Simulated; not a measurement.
System: V wire along [111], 24 atoms a period.

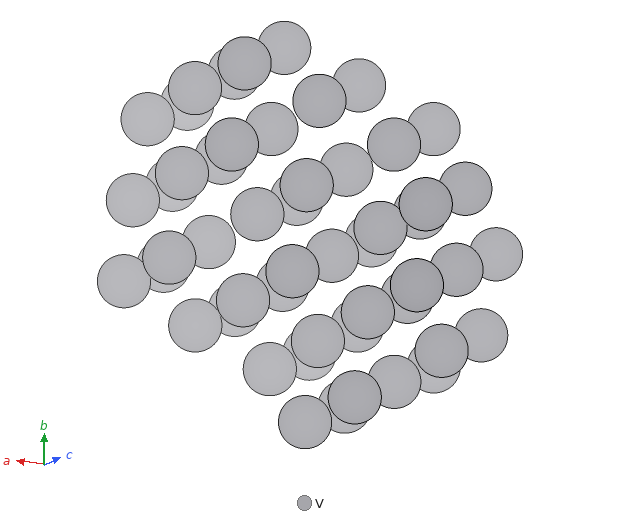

The structure (vanadium grey). 1×1×2 cells are drawn. Some periodic images of atoms are drawn too.

The cell holds 24 atoms: 24 V. Its edges and angles: a = 17.371 Å, b = 17.786 Å, c = 2.515 Å, α = 90.0°, β = 90.0°, γ = 90.0°. Vacuum lies along a and b. The structure's axis is c.

```xyz
24
Lattice="17.3710 0.0000 0.0000 0.0000 17.7860 0.0000 0.0000 0.0000 2.5149" Properties=species:S:1:pos:R:3
V     3.4289    8.2816    2.4961
V     5.5059   11.9054    2.4328
V     7.6379    8.2889    2.4972
V     9.7249   11.9334    0.0575
V     3.5103   10.6106    0.6973
V     5.5473    7.0826    0.8454
V     7.5893    3.5555    0.6985
V     7.6089   10.7565    0.8380
V     9.7621    7.0295    0.8386
V     9.7817   14.2305    0.9781
V    11.8237   10.7034    0.8311
V    13.8607    7.1754    0.9793
V     3.5497    5.9310    1.7811
V     5.5300    9.5145    1.6177
V     7.6461    5.8526    1.6191
V     7.6664   13.1511    1.7572
V     9.7331    9.4971    1.6943
V    11.8651    5.8806    1.7587
V    11.8405   13.1350    1.6947
V    13.9421    9.5044    1.6953
V     5.5305    4.6510    2.4968
V     9.7046    4.6349    2.4343
V    11.8410    8.2715    0.0589
V    13.8213   11.8550    2.4104
```

Method: DFT PBE, plane waves, PAW; bands of a perfect wire; PAW set soft_1. Run with cutoff 420 eV, 1×1×32 k-mesh, Fermi-Dirac occupations, smearing width 0.05 eV, PAW set soft 1. This run has no spin polarisation, although V can carry a moment.

Question: What does the calculation give for the electronic bands?

An even count of 312 valence electrons could fill 156 bands, but bands overlap in energy here, so the system is a metal. Of the bands kept, 12 cross the Fermi level on this path.

Electronic bands along the path, in eV, zero at the Fermi level; # counts the bands kept:

```
point    #46    #47    #48    #49    #50   #51   #52   #53
    Γ  -0.20  -0.16  -0.15  -0.09  -0.06  0.01  0.01  0.05
    Z   0.27   0.30   0.42   0.42   0.56  0.59  0.67  0.93
```

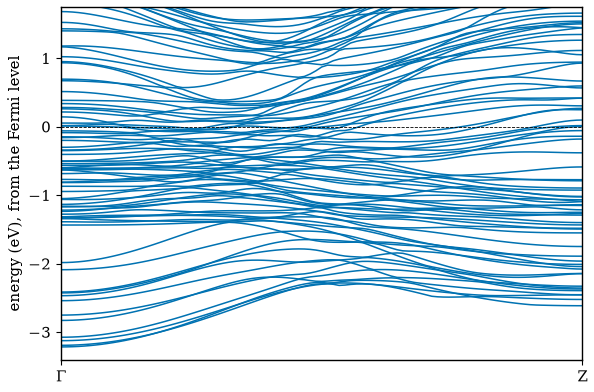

Electronic bands along the path.

Cost of the run (SCF, bands and DOS, PBE, V, 24 atoms, k-mesh 1×1×32, cutoff 420 eV): 11 min of wall time on 4 threads of Arm Neoverse N1, shared host.

[Logs are printed without paths, hosts, clocks, repeated set-up lines and the standing remarks that a program may print on its own settings, such as how far it seeks lower states.]

[Hosts, paths, dates, database ids (printed as entryN), source tags and the programs' standing remarks are cut or masked in the printed files.]
